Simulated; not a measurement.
# Lattice dynamics of PbF2 monolayer (1T)

Task: relax PbF2 monolayer (1T), then find its harmonic phonons.

Program: an electronic-structure code. Level of theory: DFT PBEsol, scalar-relativistic, plane waves, PAW. Results are calculated unless marked as measured.

## 1. The starting structure

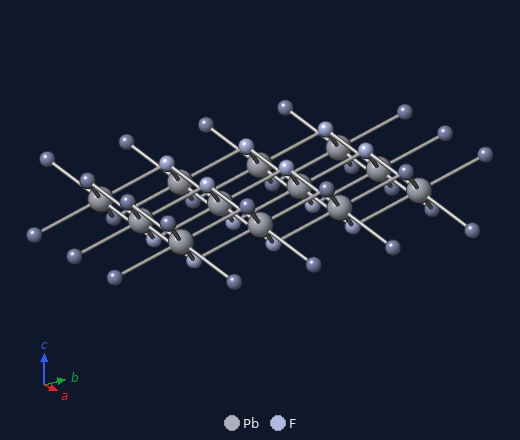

Start, viewed slightly off an axis; lead light grey, fluorine light blue. 2×3×1 cells are drawn. Some periodic images of atoms are drawn too.

The cell holds 3 atoms: 1 Pb and 2 F. Cell: a = 3.600 Å, b = 3.600 Å, c = 20.000 Å, α = 90.0°, β = 90.0°, γ = 120.0°. Vacuum lies along c.

## 2. Rough relaxation

The start is far from rest, so a relaxation with loose tolerances brings it close first.

The program solves this slab on a cell height of its own, 27.6 Å, in place of the one typed.

Contents of input.yaml:

```yaml
crystal:
  lattice:
    - [3.6, 0.0, 0.0]
    - [-1.8, 3.11769, 0.0]
    - [0.0, 0.0, 20.0]
  atoms:
    - { symbol: Pb, position: [0.0, 0.0, 0.5] }
    - { symbol: F, position: [0.333333, 0.666667, 0.5475] }
    - { symbol: F, position: [0.666667, 0.333333, 0.4525] }
  periodic: [true, true, false]
kpoints:
  mp_grid: { grid: [6, 6, 1] }
hamiltonian:
  xc: pbesol
scf:
  occupations: { method: gaussian, width: 0.1 }
output:
  forces: true
  stress: true
  eigenvalues: true
relax:
  adjacent_minimum: "off"
  f_tol: 0.05
  max_steps: 80
  cell: { stress_2d_tol: 0.02 }
```

Started as:

```sh
$ dft run input.yaml --threads 8 --pin off --max-ram 14336MiB --backend cpu --events-out ev --progress --plain --runs-dir out
```

Numbers of over 12 decimals in the logs are rounded to 6 here.

Output:

```text
[...]
F+E_penalty+E_count = -13356.74707424 eV   max|allowed force component| = 3.936e-4 eV/Å   (the final SCF, on the basis selected at the relaxed cell)
  cell:  # Å, volume = 367.5896 Å³
    - [3.921586, 0.0, 0]
    - [-1.960793, 3.396193, 0]
    - [0, 0, 27.6]
  atoms:
    - { symbol: Pb, position: [0, 0, 0.362319] }
    - { symbol: F, position: [0.333333, 0.666667, 0.398090] }
    - { symbol: F, position: [0.666667, 0.333333, 0.326548] }
[key lines of the parts left out:]
SCF converged after 6 iterations
Free energy (F): -13356.747074 eV
Fermi energy:    -5.181641 eV
P = ½ c Tr σ = 0.0054 N/m
```

It took 6.7 s on 8 threads of Intel Xeon Platinum 8488C (Sapphire Rapids), shared host; peak memory 0.73 GiB.

The steps of the relaxation:

```
step  energy less that of the first step (eV)  largest force component (eV/Å)  volume (Å³)
   1                                   0.0000                          1.7347       309.77
   2                                  -0.6713                          0.1962       340.47
   3                                  -0.6929                          0.0278       350.63
   4                                  -0.6918                          0.0240       355.15
   5                                  -0.6927                          0.0061       353.78
   6                                  -0.6928                          0.0002       353.79
  7*                                  -0.7519                          0.0030       353.79
   8                                  -0.7592                          0.0006       362.05
   9                                  -0.7582                          0.0022       366.69
 10*                                  -0.7658                          0.0028       366.69
  11                                  -0.7655                          0.0004       367.59
 12*                                  -0.7659                          0.0004       367.59
```

Relaxation steps marked * repeat the geometry before them on a plane-wave basis chosen anew for their cell, so energy and pressure can jump there.

The run keeps the 12 symmetry operations that it works with, so distortions that break them were not tested.

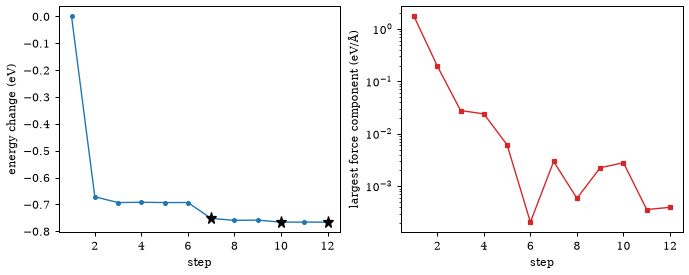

Energy and largest force along the relaxation. Stars mark steps on a basis chosen anew.

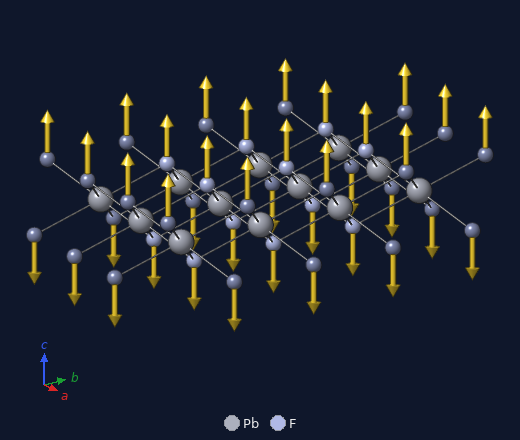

Displacements in the relaxation, exaggerated, measured against the changing cell; the longest in the cell stands for 0.04 Å. 2×3×1 cells are drawn. Some periodic images of atoms are drawn too.

```
cell as run  before  after  change
      a (Å)   3.600  3.922  +8.9 %
      b (Å)   3.600  3.922  +8.9 %
```

The atoms that moved most (Å, along periodic axes as changes of fractional coordinates times the final cell, across vacuum about the mean position):

```
atom     dx     dy      dz  length
  F2  0.000  0.000   0.037   0.037
  F3  0.000  0.000  -0.037   0.037
```

Final coordinates:

```xyz
3
Lattice="3.9216 0.0000 0.0000 -1.9608 3.3962 0.0000 0.0000 0.0000 27.6000" Properties=species:S:1:pos:R:3
Pb    0.0000    0.0000   10.0000
F     0.0000    2.2641   10.9873
F     1.9608    1.1321    9.0127
```

A gap read on the k-mesh alone can miss the band edges.

Numbers from this step:

* gap on the k-mesh: 3.357 eV
* direct gap on mesh: 4.605 eV
* area per atom: 4.439 Å²

The relaxation ends with a largest force component of 3.9e-4 eV/Å.

## 3. Relaxation

The cell and atoms are relaxed, since residual forces and stress would shift the frequencies.

Contents of input.yaml:

```yaml
crystal:
  lattice:
    - [3.9215858502, 0.0, 0.0]
    - [-1.9607929251, 3.3961929694, 0.0]
    - [0.0, 0.0, 27.6]
  atoms:
    - { symbol: Pb, position: [0.0, 0.0, 0.3623188406] }
    - { symbol: F, position: [0.3333333333, 0.6666666667, 0.3980896543] }
    - { symbol: F, position: [0.6666666667, 0.3333333333, 0.3265480269] }
  periodic: [true, true, false]
kpoints:
  mp_grid: { grid: [9, 9, 1] }
hamiltonian:
  xc: pbesol
scf:
  occupations: { method: gaussian, width: 0.02 }
output:
  forces: true
  stress: true
  eigenvalues: true
relax:
  adjacent_minimum: "off"
  f_tol: 0.005
  max_steps: 80
  cell: { stress_2d_tol: 0.02 }
```

Output:

```text
[...]
Crystal: 3 atoms, lattice volume = 367.590 Å³
Basis set: ecut = 420 eV, 7257 PW (Γ), exchange–correlation on 54×54×384 points (8 copies of the dense FFT grid, shifted against one another)
Bands: 18, of which v1, the nominal top of the filled ones, is band 14 counted from 1 (13 counted from 0)
Symmetry: 12 space group operations
[...]
k-points: 12 of 81
[...]
° read free of the cell's end (the report's vacuum.weakly_bound_levels)
--- Relaxed structure (1 steps of the walk, 1 accepted, 1 SCFs on fresh bases) ---
[...]
cell:  # Å, volume = 367.5896 Å³
    - [3.921586, 0.0, 0.0]
    - [-1.960793, 3.396193, 0.0]
    - [0.0, 0.0, 27.6]
  atoms:
    - { symbol: Pb, position: [0.0, 0.0, 0.362319] }
    - { symbol: F, position: [0.333333, 0.666667, 0.398090] }
    - { symbol: F, position: [0.666667, 0.333333, 0.3265480269] }
[key lines of the parts left out:]
SCF converged after 5 iterations
Free energy (F): -13356.747135 eV
Fermi energy:    -5.182627 eV
P = ½ c Tr σ = 0.0056 N/m
```

It took 1.9 s on 8 threads; peak memory 0.85 GiB; 11 s of CPU time.

Little changed from the start: no atom moved by 0.005 Å and no cell edge by 0.1 %.

This step gave:

- direct gap on mesh: 4.653 eV

## 4. Tight relaxation

Phonons need a cell at rest on their own settings, so the relaxation is repeated with tight tolerances on forces and stress, using the mesh and the filling of the phonon run that follows.

input.yaml, the sections that differ from step 3:

```yaml
scf:
  occupations: { method: fixed }
output:
  forces: true
  stress: true
  eigenvalues: true
  write_density: true
  write_potential: true
  elf: true
  volumetric_format: npy
relax:
  adjacent_minimum: "off"
  f_tol: 0.001
  max_steps: 60
  cell: { stress_2d_tol: 0.002 }
# crystal, kpoints, hamiltonian: as in step 3
```

Output:

```text
[...]
Crystal: 3 atoms, lattice volume = 367.590 Å³
Basis set: ecut = 420 eV, 7257 PW (Γ), exchange–correlation on 54×54×384 points (8 copies of the dense FFT grid, shifted against one another)
Bands: 18, of which v1, the nominal top of the filled ones, is band 14 counted from 1 (13 counted from 0)
Symmetry: 12 space group operations
[...]
k-points: 12 of 81
[...]
° read free of the cell's end (the report's vacuum.weakly_bound_levels)
--- Relaxed structure (2 steps of the walk, 2 accepted, 1 SCFs on fresh bases) ---
[...]
cell:  # Å, volume = 367.6288 Å³
    - [3.921795, 0, 0]
    - [-1.960897, 3.396374, 0]
    - [0, 0, 27.6]
  atoms:
    - { symbol: Pb, position: [0, 0, 0.362319] }
    - { symbol: F, position: [0.333333, 0.666667, 0.398091] }
    - { symbol: F, position: [0.666667, 0.333333, 0.326547] }
[key lines of the parts left out:]
SCF converged after 7 iterations
Free energy (F): -13356.747139 eV
Fermi energy:    -6.861667 eV
P = ½ c Tr σ = 0.0005 N/m
```

It took 2.8 s on 8 threads; peak memory 0.85 GiB.

Little changed from the start: no atom moved by 0.005 Å and no cell edge by 0.1 %.

This step gave:

* area per atom: 4.44 Å²

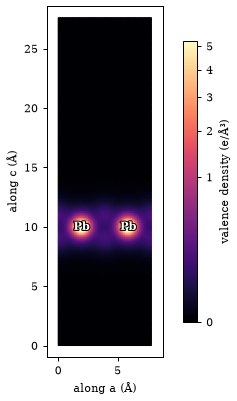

Valence density in the ac plane at fractional y = 0.000, with atoms of Pb within 0.2 Å of it. It is the smooth field of the valence electrons, not physical close to the nuclei. The map starts off the cell's origin, so that atoms lie inside it. The colour scale is stretched toward low values.

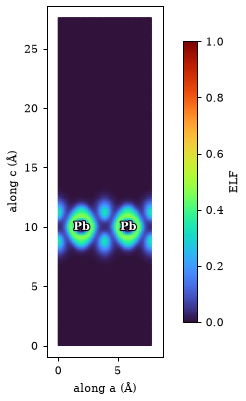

ELF in the ac plane at fractional y = 0.000, with atoms of Pb within 0.2 Å of it. It is the smooth field of the valence electrons, not physical close to the nuclei. The map starts off the cell's origin, so that atoms lie inside it.

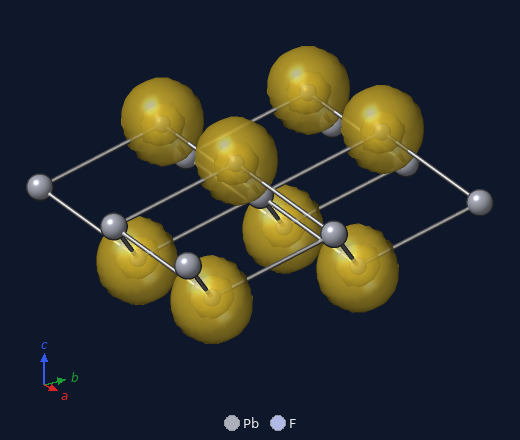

Surface of ELF = 0.75. 2×2×1 cells are drawn.

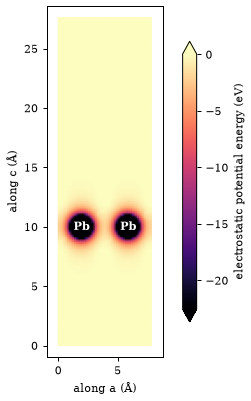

Electrostatic potential energy in the ac plane at fractional y = 0.000, with atoms of Pb within 0.2 Å of it. With pseudopotentials it is smooth inside the atoms' cores, unlike the true potential. The map starts off the cell's origin, so that atoms lie inside it.

The largest force component left is 0.36 meV/Å, within the tolerances set.

## 5. Modes at Γ

The zone centre comes first: it holds the modes that light can see, as far as symmetry allows. The response to a homogeneous field gives the Born charges and the dielectric tensor, and its change with displacement the Raman tensors.

Contents of input.yaml:

```yaml
crystal:
  lattice:
    - [3.9217949026, 0.0, 0.0]
    - [-1.9608974513, 3.3963740141, 0.0]
    - [0.0, 0.0, 27.6]
  atoms:
    - { symbol: Pb, position: [0.0, 0.0, 0.3623188406] }
    - { symbol: F, position: [0.3333333333, 0.6666666667, 0.3980907034] }
    - { symbol: F, position: [0.6666666667, 0.3333333333, 0.3265469778] }
  periodic: [true, true, false]
kpoints:
  mp_grid: { grid: [9, 9, 1] }
hamiltonian:
  xc: pbesol
scf:
  occupations: { method: fixed }
output:
  eigenvalues: true
phonons:
  method: dfpt
  dielectric: true
  raman: true
```

Output:

```text
Warning: phonons.dielectric: true without phonons.rigid_motions: the static dielectric tensor ε⁰ will be withheld (ε∞, Z* and the rows of modes are given); for a crystal or a slab, whose only rigid motions are the translations, set phonons.rigid_motions: translations
Warning: crystal.symmetry: narrowed to the stabiliser of the run's FFT grids — unitary ops 12 → 6. A phonons.method: dfpt run fills in the rows of the dynamical matrix that it does not solve by its symmetry operations, which is exact only for operations that map its FFT grids onto themselves: filled in by any other, the frequencies could depend on the order in which like atoms are typed, or, by more than the grids' own error, on where the crystal sits among the grids' points. Excluded: 6 operations. The run can therefore solve more perturbations, solve them on more k-points, or both, and cost more. [rest of the remark cut]
[...]
Crystal: 3 atoms, lattice volume = 367.629 Å³
Basis set: ecut = 420 eV, 7257 PW (Γ), exchange–correlation on 54×54×384 points (8 copies of the dense FFT grid, shifted against one another)
Bands: 18, of which v1, the nominal top of the filled ones, is band 14 counted from 1 (13 counted from 0)
Symmetry: 12 space group operations
k-points: 25 of 81 (irreducible under 2 space group operations, time reversal used)
[...]
SCF iter   1: F=—  HF=-13356.755386 eV  |F-HF|=—  |Δ(HF+E_count)|=         —  Δρ=4.14e-3  dr2=3.97e-2  ethr=1.77e-3  ⟨swp⟩=6.1  Hψ=2410  notcnv=0  defer=49
[...]
SCF iter   9: F=-13356.747139 eV  HF=-13356.747139 eV  |F-HF|=5.46e-11  |Δ(HF+E_count)|=  6.37e-11  Δρ=3.36e-8  dr2=2.72e-12  ethr=1.00e-12  ⟨swp⟩=8.7  Hψ=2750  notcnv=0
SCF 1 converged in 9 iterations: F = -13356.747139 eV  dr2 = 2.72e-12
[...]
NSCF: frozen V_eff on 2 k-points
DFPT response loops at Γ: preconditioner auto → none (the input reference at scf.mixing.eps_inf says where Resta's filter doesn't serve); β = 0.50; Broyden in place of MSR1
── the response to a field inside a basis, on 10×10×1 k-points: an SCF that follows is theirs, and a resumed run solves both again ──
Bands: 15, of which v1, the nominal top of the filled ones, is band 14 counted from 1 (13 counted from 0)
k-points: 30 of 100 (irreducible under 2 space group operations, time reversal used)
[...]
Eigensolver: Dense (30 Hₖ)
SCF iter   1: F=—  HF=-13356.745417 eV  |F-HF|=—  |Δ(HF+E_count)|=         —  Δρ=1.56e-4  dr2=2.06e-5  ethr=1.00e-1
[...]
SCF iter   7: F=-13356.745414 eV  HF=-13356.745414 eV  |F-HF|=3.09e-11  |Δ(HF+E_count)|=  6.18e-11  Δρ=2.26e-8  dr2=5.29e-13  ethr=1.00e-12
SCF 1 converged in 7 iterations: F = -13356.745414 eV  dr2 = 5.29e-13
[...]
SCF converged after 9 iterations
Free energy (F): -13356.747139 eV
[...]
Internal energy: -13356.747139 eV  (E = F + TS)
E sigma→0 (E₀):  -13356.747139 eV
Fermi energy:    -6.861668 eV
[...]
--- Band table (eV; the first three rows and the last of 25) ---
  k-point 0: bands = [... 10 lower, -9.2756, -9.2756, -8.9511, -8.3962, -3.5046, -0.3195 (-0.3234°), 0.0193, 0.5166]
  k-point 1: bands = [... 10 lower, -9.2536, -9.1781, -8.8960, -8.2245, -3.3196, -0.3657 (-0.3664°), 0.1782, 0.2953]
  k-point 2: bands = [... 10 lower, -9.2063, -9.0725, -8.8455, -7.8056, -2.8636, -0.9443 (-0.9443°), 0.4917, 0.6494]
  k-point 24: bands = [... 10 lower, -9.4178, -8.9151, -8.7996, -7.1589, -1.9607, -1.4276, 0.5066, 1.6155]
  ° read free of the cell's end (the report's vacuum.weakly_bound_levels)
--- Phonons (Γ-DFPT): 6 representative perturbations + reference, on 25 of 81 k-points (Σ response iterations 28) ---
  ASR residual: 1.356e-4 → 0.000e0 eV/Å²; symmetrization residual: 4.889e-5 eV/Å²
  The last average, over the group as it would stand without the narrowing to the FFT grids, took up to 5.610e-6 eV/Å² of the zone centre's force constants
  ASR residual per site (eV/Å²): 1.36e-4 4.91e-5 3.86e-5
  Γ frequencies (cm⁻¹): 0.00 0.00 0.00 98.78 98.78 231.53 231.76 244.77 244.77
  ε∞ (high-frequency dielectric tensor):
        1.377370     0.000000     0.000000
       -0.000000     1.377370     0.000000
        0.000000     0.000000     1.092598
  α∞ (the layer's polarisability for a field applied outside it; Å, Gaussian; ε∞ is over the cell's 27.600 Å):
        0.828832     0.000000     0.000000
       -0.000000     0.828832     0.000000
        0.000000     0.000000     0.203377
  ε⁰ (static dielectric tensor): not given — the deck does not say what the cell's rigid motions are, and on a molecule in a box or a wire the rigid rotations would enter the sum over the modes at Γ. For a crystal or a slab, whose only rigid motions are the translations, set phonons.rigid_motions: translations.
  Born effective charges Z* (e; rows j = field, columns β = displacement):
    site 0:
         3.72337    0.00000    0.00000
        -0.00000    3.72337    0.00000
         0.00000   -0.00000    0.68225
    site 1:
        -1.86169   -0.00000   -0.00000
         0.00000   -1.86169   -0.00000
        -0.00000    0.00000   -0.34113
    site 2:
        -1.86169   -0.00000   -0.00000
        -0.00000   -1.86169   -0.00000
        -0.00000    0.00000   -0.34113
  Z* charge neutrality: 7.641e-5 e pre-enforcement
  k-mesh period / interband length: 35.3 Å / 1.17 Å = 30.09 at k = (0.0000, 0.4444, 0.0000), direct gap 4.653 eV — 14 or more, which is no proof of convergence; an axis of the mesh has one division: compare the results on two meshes, or along an axis of vacuum in a longer cell
  Raman tensors (in the event stream and the table raman_tensors.tsv): an entry may err by 1.4e-2 Å², one of the second-order susceptibility by 8.1e-21 pm/V (basis, points and sum rule); their sum over the sites missed zero by 2.220e-16 Å² ahead of its enforcement
  optical modes at Γ without the LO–TO term, one row a degenerate level:
      ω (cm⁻¹)  modes    IR ((D/Å)²/amu)  static Raman (Å⁴/amu)  depolarisation
         98.78      2            19.9224                 0.0000               —
        231.53      1             0.3345                 0.0000               —
        231.76      1             0.0000                 5.2185           0.061
        244.77      2             0.0000                 7.7556           0.750
```

The job ended after 72 s (8 threads; peak memory 3.5 GiB; 8.3 min of CPU time).

This step gave:

| Quantity | Value |
| --- | --- |
| sum-rule residual before enforcement | 1.36e-4 eV/Å² |
| miss of the charge sum rule | 7.64e-5 e |
| point group | -3m |
| highest optical mode at the zone centre (no LO-TO term) | 244.8 cm⁻¹ |
| lowest optical zone-centre mode | 98.78 cm⁻¹ |
| largest Born charge (third of the trace) | 2.710 e |

Without the LO-TO term. Patterns of degenerate modes are one choice out of their space. The modes at Γ (shares of kinetic energy by element, %):

```
mode  frequency (cm⁻¹)  symmetry  Pb %  F %
   1               0.0  acoustic    85   15
   2               0.0  acoustic    85   15
   3               0.0  acoustic    85   15
   4              98.8        Eu    15   85
   5              98.8        Eu    15   85
   6             231.5       A2u    15   85
   7             231.8       A1g     0  100
   8             244.8        Eg     0  100
   9             244.8        Eg     0  100
```

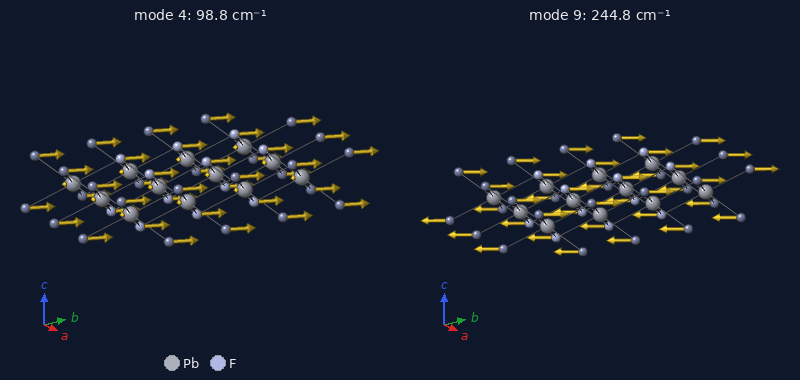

Displacement patterns of modes 4 and 9 at Γ; arrows are exaggerated. 2×3×1 cells are drawn. Some periodic images of atoms are drawn too.

High-frequency dielectric tensor, averaged over the cell of height 27.6 Å or as lengthened by the program, vacuum included. Tensor:

```
       x      y      z
x  1.377      0      0
y      0  1.377      0
z      0      0  1.093
```

Born charge (rows field, columns displacement) (e), principal values of the symmetric part by kind of site:

```
atom  atoms with these values    low  middle   high   mean
 Pb1                        1   0.68    3.72   3.72   2.71
  F2                        2  -1.86   -1.86  -0.34  -1.35
```

In full for F2:

```
-1.86  0.00  0.00
 0.00 -1.86  0.00
 0.00  0.00 -0.34
```

Transverse modes. Lines of the infrared spectrum (strongest = 100):

```
position (cm⁻¹)  lines merged  relative intensity
             99             1                 100
            232             2                 1.7
            245             1                 0.0
```

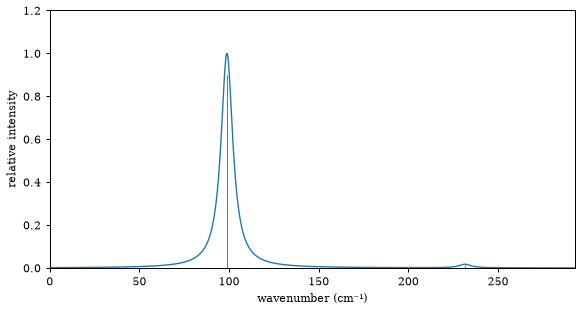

The infrared spectrum, broadened with Lorentzians of width 8 cm⁻¹; bars mark the lines.

Activity x (w_L - w)^4 (n + 1)/w, 532 nm, 300 K. Lines of the Raman spectrum (strongest = 100):

```
position (cm⁻¹)  lines merged  relative intensity
             99             1                 0.0
            232             2                  73
            245             1                 100
```

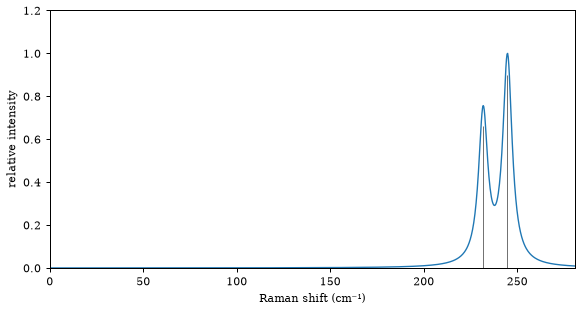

The Raman spectrum, broadened with Lorentzians of width 6 cm⁻¹; bars mark the lines.

Before it was imposed, the acoustic sum rule was missed by 1.4e-4 eV/Å² and the charge sum rule by 7.6e-5 e. Small misses are needed for a sound result but don't prove that mesh and cutoff are converged. The lowest optical mode is real, 98.8 cm⁻¹.

(Part 1 of 2 ends here.)

[Logs are printed without paths, hosts, clocks, repeated set-up lines and the standing remarks that a program may print on its own settings, such as how far it seeks lower states.]

[Hosts, paths, dates, database ids (printed as entryN), source tags and the programs' standing remarks are cut or masked in the printed files.]
